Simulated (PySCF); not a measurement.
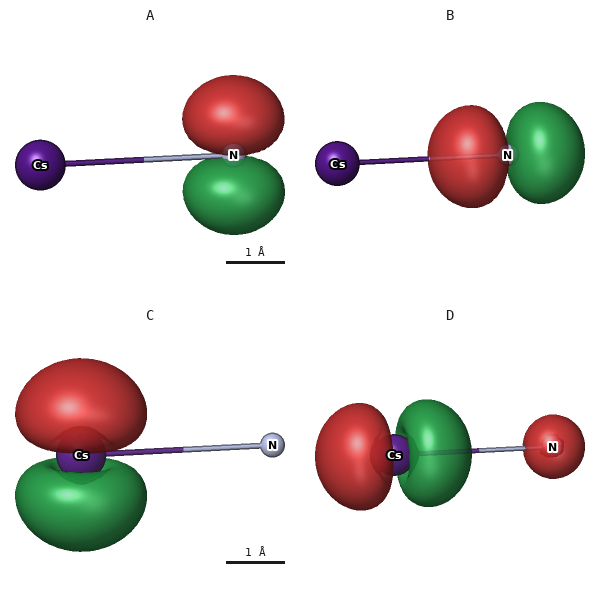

Figure. CsN (charge +1, quartet). Four frontier β-spin orbitals, each drawn at the value that holds 80 % of its norm (green and red are the two phases), in no order; of a degenerate pair one member is drawn.

Computed with PySCF 2.14.0, PBE0/jorge-DZP-DKH, spin-free X2C-1e, Gaussian nucleus, at a bond length of 3.457 Å.

Question: Name the orbitals and rank them from lowest to highest energy.

Answer: Orbital C: π, occupied in this spin, −20.22 eV; almost wholly on Cs.
Orbital D: σ, occupied in this spin, −20.15 eV; mainly on Cs (90 %).
Orbital B: σ, empty in this spin, −6.48 eV; mainly on N (90 %).
Orbital A: π, empty in this spin, −6.17 eV; almost wholly on N.
